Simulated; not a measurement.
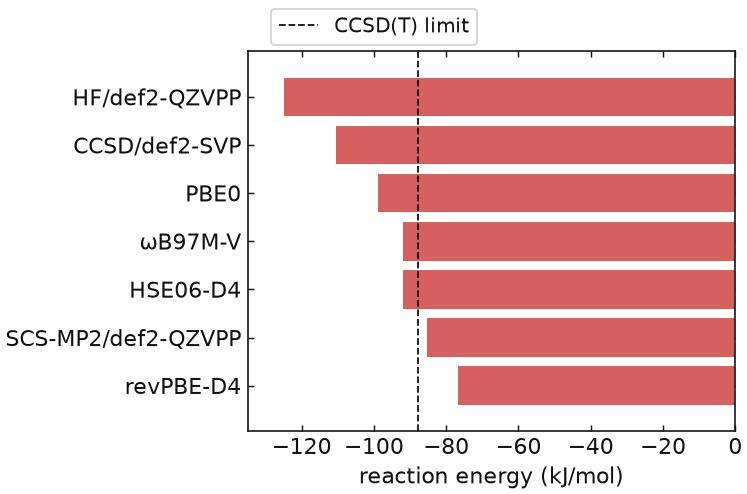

Electronic reaction energy of C₂H₃BrFI (FCC(Br)I) + H₂ ([H][H]) → C₂H₄FI (FCCI) + HBr (Br) (SMILES in brackets) at several levels (functionals in def2-TZVPP unless a basis is named), isolated molecules at PBE0-D4 triple-zeta geometries, minima by their frequencies, no zero-point or thermal terms. The line is frozen-core CCSD(T) at the basis limit (MP2 extrapolated from triple and quadruple zeta, plus CCSD(T) less MP2 in a smaller set). No dispersion term is added to PBE0. The distance of CCSD/def2-SVP and SCS-MP2/def2-QZVPP to the limit includes basis error. Core potentials past Kr.

**What do zero-point energy and temperature add?**

Zero-point change 15.5 kJ/mol; at 298.15 K and 1 bar the CCSD(T) limit plus thermal terms gives an enthalpy of reaction of −75.4 and a free energy of −84.0 kJ/mol (harmonic PBE0-D4 modes, ideal gas).

**Give the values.**

| level | kJ/mol | less CCSD(T) limit |
| --- | --- | --- |
| HF/def2-QZVPP | −125.0 | −37.1 |
| CCSD/def2-SVP | −110.5 | −22.7 |
| PBE0 | −99.0 | −11.1 |
| ωB97M-V | −91.9 | −4.1 |
| HSE06-D4 | −91.9 | −4.0 |
| SCS-MP2/def2-QZVPP | −85.4 | 2.5 |
| revPBE-D4 | −76.9 | 11.0 |
| CCSD(T) limit | −87.9 | 0.0 |

Known limits of this run: no scalar relativity up to krypton; outer-core shells are correlated without core-valence functions, which makes the correlated values less sure; spin-orbit coupling is left out, and with I it can shift these values; one conformer of each flexible molecule.
